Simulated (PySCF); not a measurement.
FH₆PSi₂

```xyz
10

F     0.2890   -2.0596    0.5586
P    -0.0393   -1.0361   -0.7480
Si    1.7155    0.3412   -0.2027
Si   -1.7615    0.0679    0.0679
H     1.5147    1.8004   -0.7851
H     2.8982   -0.4325   -1.1808
H     2.0207    0.3934    1.4201
H    -1.8998    1.1502   -0.9459
H    -2.9154   -0.8903   -0.1354
H    -1.3618    0.4743    1.4566
```

Geometry: GFN2-xTB, normal-mode sample at 300 K.

Method: CAM-B3LYP/def2-SVPD, SCF density, gas phase in PySCF 2.14.0.

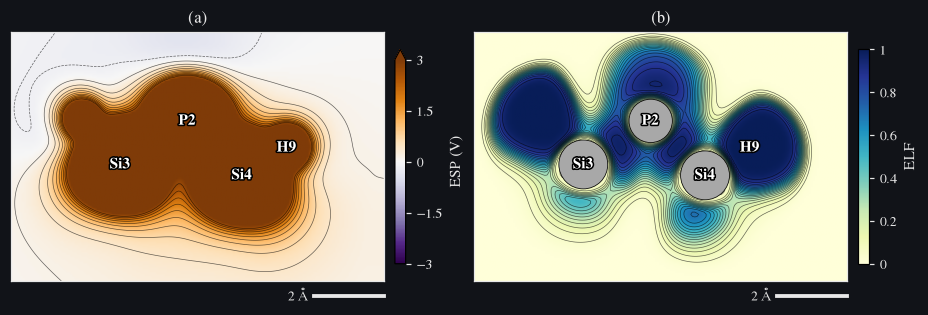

Figure 1. (a) electrostatic potential; (b) ELF on the plane of atoms Si3, P2 and Si4. Grey discs cover the atomic cores in the ELF map.

Describe what can be read from this map.

Atoms in the plane: P, Si and H. Si–P (2.20 Å): the ELF peaks at about 1 between the atoms, as expected for a shared electron pair. Si–H (1.51 Å): the ELF climbs to about 1 towards the hydrogen, as it does in any bond to H. Si–P (2.30 Å): the ELF peaks at about 0.95 between the atoms; a covalent bond. The ELF also peaks beside P2, away from the bonds: lone-pair regions. In this plane, outside the dense part of the molecule, the potential is most negative (−0.4 V) near P2.

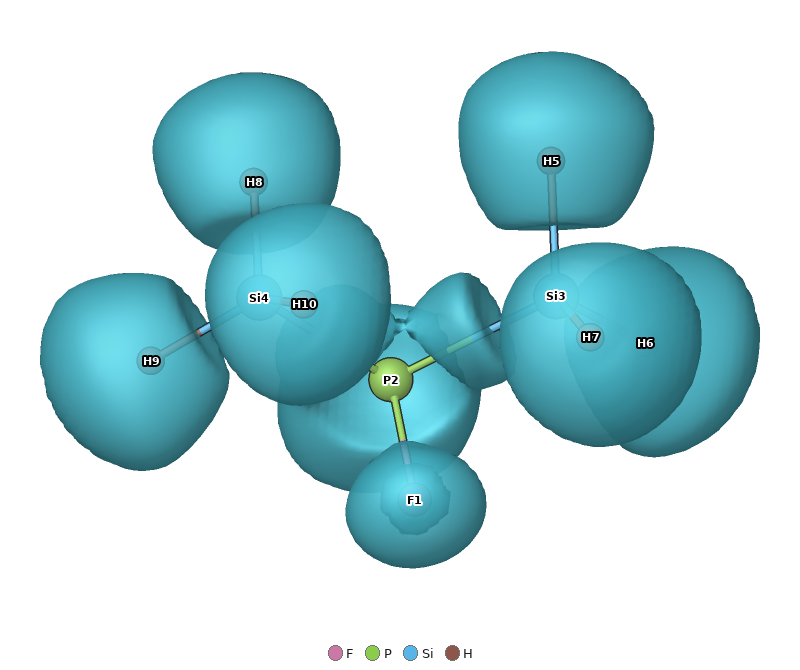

Figure 2. Isosurface of the ELF at 0.75 (cyan), seen across its widest extent. Core shells and regions of very low density are left out.

Identify the bonds, lone pairs and shells in this picture.

The surface consists of six regions around hydrogen nuclei, one region on P in which the atom's valence shell and bonds are merged and one region wrapped around F (its lone pairs, merged into a ring or cap). Along the contacts the grid gives the following. P–F (1.69 Å): the ELF peaks at about 0.80 in the valence shell of F, 0.6 Å from its nucleus, and is about 0.60 at the midpoint.

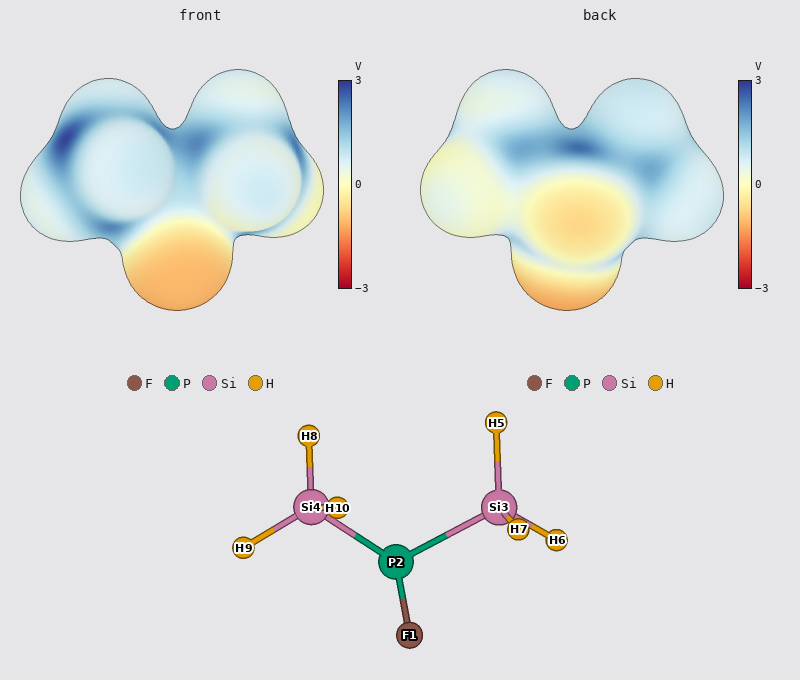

Figure 3. The electrostatic potential painted on the density surface at 0.004 e/bohr³, seen from the front and from behind; red is negative and blue positive. The bare structure is drawn below in the same view.

Describe the electrostatic potential map.

The most negative region (about −1.2 V, or −28 kcal/mol for a unit charge) lies over F1, the most positive (about +2.5 V, or +58 kcal/mol for a unit charge) over Si4.

Cost: the TDDFT CAM-B3LYP/def2-SVPD run behind this (10 atoms in its input) took 15 s of wall time on one thread of Arm Neoverse V1, with a peak memory of 0.68 GiB. The host was shared with other jobs.
